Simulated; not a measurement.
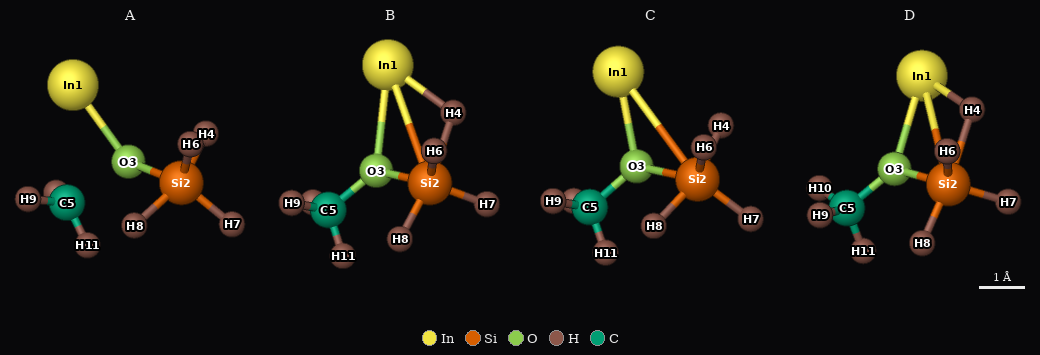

4 geometries from one relaxation of CH₇InOSi (started from a transition state, displaced along its imaginary mode), in shuffled order. A ball-and-stick model, seen at a tilt.

Computed with RKS PBE0-D4/def2-TZVP. (force threshold 0.005 eV/Å; at most 200 steps)

Order the frames from highest to lowest energy.

Answer. A, C, B, D. They are steps 0, 4, 8, 25, at +47.9 kcal/mol, +13.9 kcal/mol, +1.97 kcal/mol relative to the last. After 23 accepted moves (25 points after the start) the energy has fallen by 47.9 kcal/mol. Largest force component: 3.6 eV/Å at the start, 0.0038 eV/Å at the end. The line search rejected the trial steps at points 14, 17 of the run, counted from 0. The largest move after the best rigid fit is that of In1, 1.74 Å. Largest moves by element: In 1.74 Å, H 0.71 Å, O 0.38 Å, Si 0.30 Å, C 0.23 Å. Near-neighbour distances that change, for instance: In1–H4 3.207 → 1.941 Å, In1–C5 2.682 → 3.490 Å, Si2–C5 3.114 → 2.758 Å, In1–Si2 3.558 → 3.245 Å. New bonds form, among them: In1–H4 (3.21 → 1.94 Å). Among the angles between lasting bonds that change: In1–O3–Si2 125.1° → 104.1°, O3–Si2–H8 88.9° → 94.7°, O3–Si2–H7 123.5° → 118.5°. Among other motions, groups turn about Si2–O3 by about 80°. Cost: 53 s on 8 threads of Arm Neoverse V1 (shared host).
